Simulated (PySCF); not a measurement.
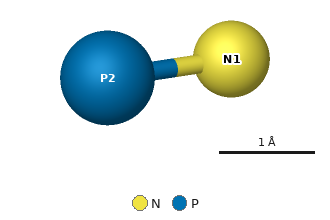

Fig. 1: The input geometry (ball-and-stick view, seen at a tilt; atoms are numbered from 1 in the order of the input).

# Calculation of the molecule and its ions, with input and output: PN

The run: calculation of the molecule and its ions of PN (phosphorous nitride). Method and program: ADC(2)/ma-def2-SVP, RHF (PySCF 2.14.0).

Input file (input.py):
```python
# phosphorous nitride
from pyscf import gto, adc
from rdkit import Chem

rd = Chem.MolFromMolFile('mol.sdf', removeHs=False, sanitize=False)
xyz = rd.GetConformer().GetPositions()
geom = [(a.GetSymbol(), tuple(x)) for a, x in zip(rd.GetAtoms(), xyz)]
for s, x in geom:
    print('%-2s %12.6f %12.6f %12.6f' % (s, *x))

molecule = gto.M(
    atom=geom,
    max_memory=1860,
    basis='ma-def2-svp',
    verbose=4,
)

mf = molecule.RHF()
mf.kernel()

myadc = adc.ADC(mf, frozen=6)
myadc.method = 'adc(2)'

myadc.method_type = 'ip'
e, vec, osc, x = myadc.kernel(nroots=3)
myadc.analyze()
roots = e * 27.211386
print('root  energy (eV)  strength')
for i, (w, f) in enumerate(zip(roots, osc), 1):
    print('%3d %10.4f %10.5f' % (i, w, f))
```

File mol.sdf:
```

     RDKit          3D

  2  1  0  0  0  0  0  0  0  0999 V2000
    0.0000    0.0000    0.0000 N   0  0  0  0  0  0  0  0  0  0  0  0
    0.0000    0.0000    1.4909 P   0  0  0  0  0  0  0  0  0  0  0  0
  2  1  3  0
M  END
$$$$
```

Launched with:
```bash
OMP_NUM_THREADS=1 python input.py
```

Log:
```
N      0.000000     0.000000     0.000000
P      0.000000     0.000000     1.490900

PySCF version 2.14.0

[INPUT] num. atoms = 2
[INPUT] num. electrons = 22
[INPUT] charge = 0
[INPUT] spin (= nelec alpha-beta = 2S) = 0
[INPUT] symmetry False subgroup None
[INPUT] Mole.unit = angstrom
[INPUT] Symbol           X                Y                Z      unit          X                Y                Z       unit  Magmom
[INPUT]  1 N      0.000000000000   0.000000000000   0.000000000000 AA    0.000000000000   0.000000000000   0.000000000000 Bohr   0.0
[INPUT]  2 P      0.000000000000   0.000000000000   1.490900000000 AA    0.000000000000   0.000000000000   2.817392679114 Bohr   0.0

nuclear repulsion = 37.2685003330874
number of shells = 18
number of NR pGTOs = 68
number of NR cGTOs = 40
basis = ma-def2-svp
ecp = {}

******** <class 'pyscf.scf.hf.RHF'> ********
method = RHF
initial guess = minao
damping factor = 0
level_shift factor = 0
DIIS = <class 'pyscf.scf.diis.CDIIS'>
diis_start_cycle = 1
diis_space = 8
diis_damp = 0
SCF conv_tol = 1e-09
SCF conv_tol_grad = None
SCF max_cycles = 50
direct_scf = True
direct_scf_tol = 1e-13
Set gradient conv threshold to 3.16228e-05
Initial guess from minao.
init E= -394.875647044036
  HOMO = -0.32023428721709  LUMO = -0.0440899657580253  gap/eV = 7.51427
cycle= 1 E= -394.953625236343  delta_E= -0.078  |g|= 0.318  |ddm|= 1.65
  HOMO = -0.437637339243611  LUMO = 0.0197675556074638  gap/eV = 12.44662
cycle= 2 E= -394.959272792211  delta_E= -0.00565  |g|= 0.338  |ddm|= 0.673
  HOMO = -0.461919104311213  LUMO = 0.0197211367963463  gap/eV = 13.10610
cycle= 3 E= -394.987809936135  delta_E= -0.0285  |g|= 0.0412  |ddm|= 0.315
  HOMO = -0.447124778245047  LUMO = 0.0313460217800432  gap/eV = 13.01985
cycle= 4 E= -394.988557508735  delta_E= -0.000748  |g|= 0.014  |ddm|= 0.0687
  HOMO = -0.449313628195382  LUMO = 0.0309411571476823  gap/eV = 13.06840
cycle= 5 E= -394.988679240248  delta_E= -0.000122  |g|= 0.00385  |ddm|= 0.0319
  HOMO = -0.449078228645543  LUMO = 0.0308671049770604  gap/eV = 13.05998
cycle= 6 E= -394.988690836759  delta_E= -1.16e-05  |g|= 0.00139  |ddm|= 0.0122
  HOMO = -0.449132861343088  LUMO = 0.0309088098270813  gap/eV = 13.06260
cycle= 7 E= -394.988691921881  delta_E= -1.09e-06  |g|= 0.000146  |ddm|= 0.00445
  HOMO = -0.449121940455796  LUMO = 0.0309009628441697  gap/eV = 13.06209
cycle= 8 E= -394.988691935113  delta_E= -1.32e-08  |g|= 1.29e-05  |ddm|= 0.000496
  HOMO = -0.449124525293625  LUMO = 0.0309003769651978  gap/eV = 13.06214
cycle= 9 E= -394.988691935211  delta_E= -9.79e-11  |g|= 1.89e-06  |ddm|= 4.25e-05
  HOMO = -0.44912471597516  LUMO = 0.0309004529996567  gap/eV = 13.06215
Extra cycle  E= -394.988691935214  delta_E= -2.67e-12  |g|= 1.07e-06  |ddm|= 4.96e-06
converged SCF energy = -394.988691935214

******** <class 'pyscf.adc.radc.RADC'> ********
******** ADC Orbital Information ********
Number of Frozen Occupied Orbitals: 6
Number of Frozen Virtual Orbitals: 0
Number of Active Occupied Orbitals: 5
Number of Active Virtual Orbitals: 29
*****************************************
Reference correlation energy (doubles): -0.29394616
MP2 correlation energy of reference state (a.u.) = -0.29394616

******** <class 'pyscf.adc.radc_ip.RADCIP'> ********
max_space = 12
max_cycle = 50
conv_tol = 1e-08

*************************************************************
        ADC calculation summary (doublet states only)
*************************************************************
adc(2) root 0  |  Energy (Eh) =   0.3773712138  |  Energy (eV) =  10.26879377  |  Spec. factor = 1.61836303  |  conv = True
adc(2) root 1  |  Energy (Eh) =   0.4412114799  |  Energy (eV) =  12.00597590  |  Spec. factor = 1.72168748  |  conv = True
adc(2) root 2  |  Energy (Eh) =   0.4412114799  |  Energy (eV) =  12.00597590  |  Spec. factor = 1.72168748  |  conv = True

*************************************************************
           Eigenvector analysis summary
*************************************************************
Number of occupied orbitals = 5
Number of virtual orbitals =  29
Print eigenvector elements > 0.100000

adc(2) | root 0 | Energy (eV) =  10.26879377 | norm(1h)  = 0.8246 | norm(2h1p) = 0.1754

1h block:
     i     U(i)
------------------
     3   -0.8608
     2    0.2859

2h1p block:
     i     j     a     U(i,j,a)
-------------------------------
     5     3     7     -0.1127
     4     3     6     -0.1127
***************************************************************************************

adc(2) | root 1 | Energy (eV) =  12.00597590 | norm(1h)  = 0.9002 | norm(2h1p) = 0.0998

1h block:
     i     U(i)
------------------
     5    0.9488

2h1p block:
     i     j     a     U(i,j,a)
-------------------------------
     5     5     7      0.1149
     4     5     6      0.1032
***************************************************************************************

adc(2) | root 2 | Energy (eV) =  12.00597590 | norm(1h)  = 0.9002 | norm(2h1p) = 0.0998

1h block:
     i     U(i)
------------------
     4    0.9418
     5    0.1149

2h1p block:
     i     j     a     U(i,j,a)
-------------------------------
     4     4     6      0.1145
     5     4     7      0.1020
***************************************************************************************

*************************************************************
            Spectroscopic factors analysis summary
*************************************************************
Print spectroscopic factors > 1.000000E-01

adc(2) | root 0 | Energy (eV) =  10.26879377

     HF MO     Spec. Contribution     Orbital symmetry
-----------------------------------------------------------
       3          1.44633872                A
       2          0.16088529                A

Partial spec. factor sum = 1.60722401
***********************************************************

adc(2) | root 1 | Energy (eV) =  12.00597590

     HF MO     Spec. Contribution     Orbital symmetry
-----------------------------------------------------------
       5          1.71440832                A

Partial spec. factor sum = 1.71440832
***********************************************************

adc(2) | root 2 | Energy (eV) =  12.00597590

     HF MO     Spec. Contribution     Orbital symmetry
-----------------------------------------------------------
       4          1.68925489                A

Partial spec. factor sum = 1.68925489
***********************************************************

root  energy (eV)  strength
  1    10.2688    1.61836
  2    12.0060    1.72169
  3    12.0060    1.72169
```

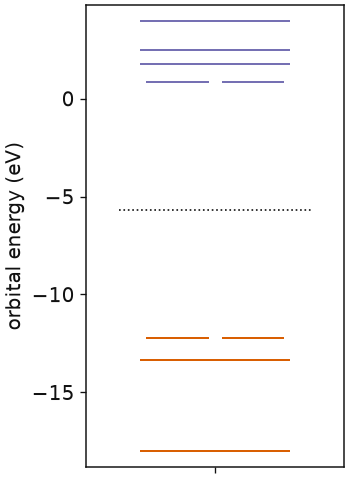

Fig. 2: Orbital energies near the frontier (SCF reference); the dotted line parts filled from empty levels, and levels within 0.02 eV of each other stand side by side. Highest filled −12.22 eV, lowest empty 0.84 eV, 13.06 eV apart.

Results in brief:

- outcome: converged
- SCF energy: −394.988692 hartree
- correlation energy: −0.293946 hartree
- basis functions: 40
- HOMO of the SCF reference: −12.22 eV
- LUMO of the SCF reference: 0.84 eV
- ionisation energy: 10.27, 12.01, 12.01 eV
- hardware: 1 thread of Arm Neoverse V2, 24 GiB of memory available, shared host
- wall time: 0.72 s
- peak memory: 0.15 GiB
